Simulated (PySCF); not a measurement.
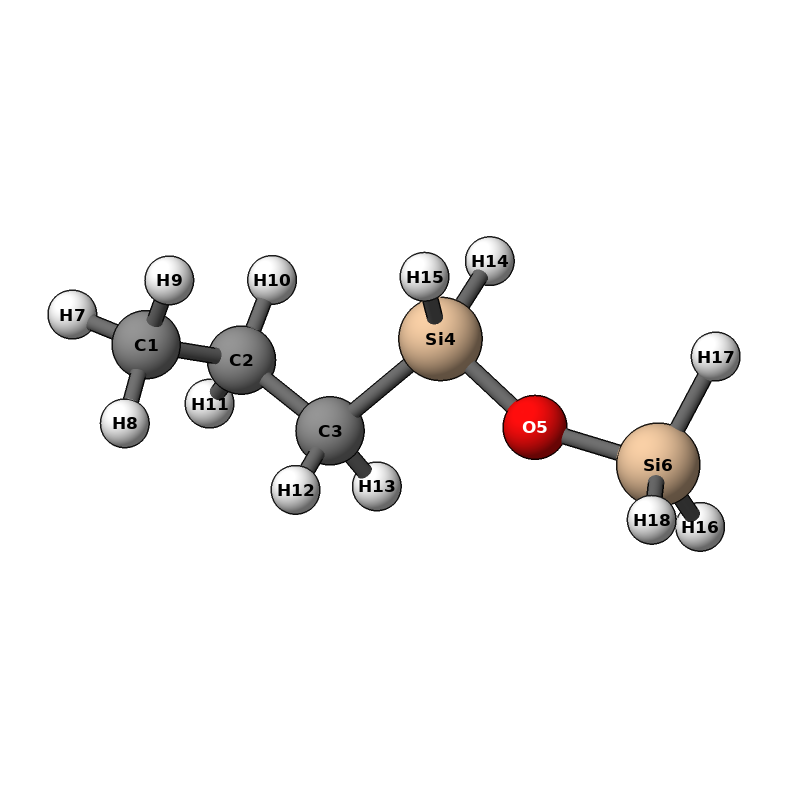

Geometry: a frame of a GFN2-xTB molecular-dynamics simulation, not a minimum. Level of theory: GIAO PBE0/pcSseg-1 NMR shielding, non-relativistic, gas phase (PySCF 2.14.0). Principal shieldings σ11 ≤ σ22 ≤ σ33, span Ω = σ33 − σ11, skew κ = 3(σiso − σ22)/Ω.

Give the shielding tensors of the O atoms.

| atom | σ11 | σ22 | σ33 | σiso | Ω | κ |
| --- | --- | --- | --- | --- | --- | --- |
| O5 | 251.9 | 355.8 | 364.7 | 324.1 | 112.8 | −0.84 |

Shieldings and span in ppm.

The PBE0/pcSseg-1 NMR shielding run behind this (18 atoms in its input) took 20 s of wall time on one thread of Arm Neoverse V1, with a peak memory of 0.83 GiB. The host was shared with other jobs.
